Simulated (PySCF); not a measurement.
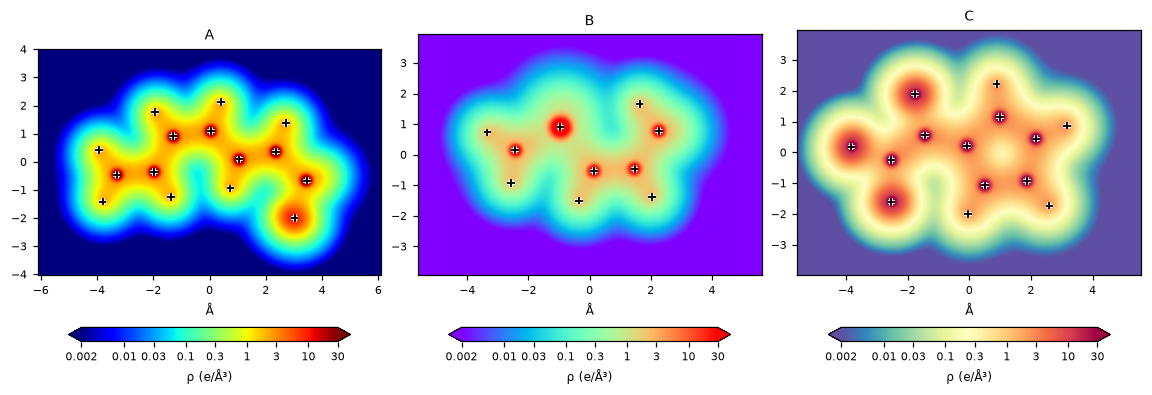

The total electron density of 3 systems, each on a plane through atoms (crosses mark nuclei in the plane).

Level of theory: PySCF, PBE0/pcSseg-1, SCF density, gas phase, non-relativistic.

System 1: C7H4F3 (SMILES FC(F)=C(F)c1cc[cH-]c1) (charge −1), the molecular plane. Geometry: GFN2-xTB.

```xyz
14

F     3.7928   -0.5111   -0.0987
C     2.4413   -0.7023   -0.0773
F     2.1906   -2.0325   -0.1125
C     1.5204    0.2805   -0.0273
F     2.0762    1.5398   -0.0003
C     0.1123    0.2071    0.0008
C    -0.6914   -0.9616   -0.0173
C    -2.0087   -0.5692    0.0256
C    -2.0567    0.8395    0.0708
C    -0.7682    1.3180    0.0557
H    -0.3213   -1.9720   -0.0579
H    -2.8692   -1.2237    0.0253
H    -2.9574    1.4358    0.1105
H    -0.4615    2.3512    0.0805
```

System 2: C4H7P, the plane of atoms P2, C3 and H8. Geometry: GFN2-xTB.

```yaml
atoms:
  - { symbol: C, position_ang: [2.7183, -0.2378, -0.2820] }
  - { symbol: P, position_ang: [1.1743, -0.8642, -0.3138] }
  - { symbol: C, position_ang: [0.2318, 0.5794, 0.2454] }
  - { symbol: C, position_ang: [-1.0907, 0.6044, 0.3975] }
  - { symbol: C, position_ang: [-2.0134, -0.5337, 0.1391] }
  - { symbol: H, position_ang: [3.5521, -0.8567, -0.5671] }
  - { symbol: H, position_ang: [2.9532, 0.7727, 0.0122] }
  - { symbol: H, position_ang: [0.8144, 1.4675, 0.4633] }
  - { symbol: H, position_ang: [-1.5675, 1.5176, 0.7382] }
  - { symbol: H, position_ang: [-2.5642, -0.7819, 1.0464] }
  - { symbol: H, position_ang: [-2.7442, -0.2581, -0.6213] }
  - { symbol: H, position_ang: [-1.4630, -1.4098, -0.1955] }
```

System 3: C7H10O (SMILES C=C/C=C\C=C\CO), the plane of atoms C5, C6 and C7. Geometry: GFN2-xTB.

```yaml
atoms:
  - { symbol: C, position_ang: [3.4509, 0.9440, 0.3215] }
  - { symbol: C, position_ang: [2.2123, 0.4781, 0.1697] }
  - { symbol: C, position_ang: [1.7610, -0.7538, 0.7632] }
  - { symbol: C, position_ang: [0.5294, -1.2896, 0.6715] }
  - { symbol: C, position_ang: [-0.5966, -0.7399, -0.0335] }
  - { symbol: C, position_ang: [-1.7836, -1.3483, -0.1013] }
  - { symbol: C, position_ang: [-2.9828, -0.8054, -0.8170] }
  - { symbol: O, position_ang: [-2.8498, 0.5144, -1.2808] }
  - { symbol: H, position_ang: [3.7730, 1.8669, -0.1291] }
  - { symbol: H, position_ang: [4.1851, 0.4138, 0.9062] }
  - { symbol: H, position_ang: [1.5054, 1.0378, -0.4263] }
  - { symbol: H, position_ang: [2.5096, -1.2866, 1.3372] }
  - { symbol: H, position_ang: [0.3407, -2.2312, 1.1726] }
  - { symbol: H, position_ang: [-0.4619, 0.2052, -0.5402] }
  - { symbol: H, position_ang: [-1.9403, -2.3070, 0.3750] }
  - { symbol: H, position_ang: [-3.8634, -0.8954, -0.1579] }
  - { symbol: H, position_ang: [-3.1816, -1.4122, -1.7083] }
  - { symbol: H, position_ang: [-2.6162, 1.0776, -0.5342] }
```

Q: Which map belongs to which system?

A: Panel A is system 3, C7H10O: the plane holds C, O and H. C–C (1.33 Å): ρ is about 2.3 e/Å³ halfway. Panel B is system 2, C4H7P: the plane holds C, P and H. C–C (1.33 Å): ρ is about 2.3 e/Å³ halfway. Panel C is system 1, C7H4F3: the plane holds F, C and H. C–C (1.35 Å): ρ at the midpoint is about 2.2 e/Å³.

Run times: 3 timed runs behind this (PBE0/pcSseg-1 NMR shielding; inputs of 12 to 18 atoms) took 16 to 35 s of wall time each, on one thread of Arm Neoverse V1. The hosts were shared with other jobs, which can slow a run.
